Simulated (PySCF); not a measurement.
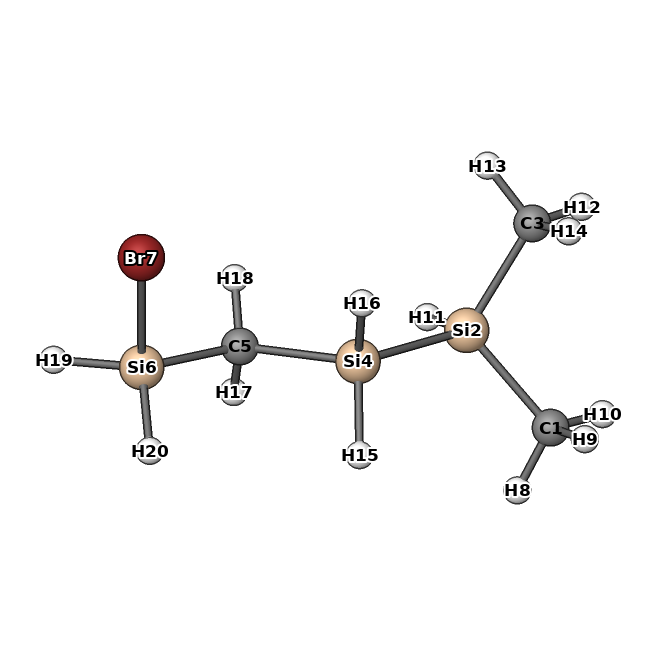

The questions are on isotropic NMR shieldings of the H atoms. The geometry was computed by an optimisation with GFN2-xTB. No frequency run is at hand to confirm it as a minimum. Method: GIAO PBE0/pcSseg-1 NMR shielding, non-relativistic, gas phase (PySCF 2.14.0).

Give the isotropic NMR shieldings of the H atoms atom by atom.

| atom | σ (ppm) |
| --- | --- |
| H8 | 31.48 |
| H9 | 31.60 |
| H10 | 31.36 |
| H11 | 27.45 |
| H12 | 31.34 |
| H13 | 31.45 |
| H14 | 31.60 |
| H15 | 27.88 |
| H16 | 27.49 |
| H17 | 31.83 |
| H18 | 31.55 |
| H19 | 26.13 |
| H20 | 26.51 |

The geometry is semi-empirical. Around Br, Si such bond lengths and angles can be off by a tenth of an ångström or more and by several degrees, and values that hang on the shape move with them.

The PBE0/pcSseg-1 NMR shielding run behind this (20 atoms in its input) took 2.2 min (wall time) on one thread of Intel Xeon at 2.5 GHz, with a peak memory of 1 GiB. The host was shared, so the time is rough.
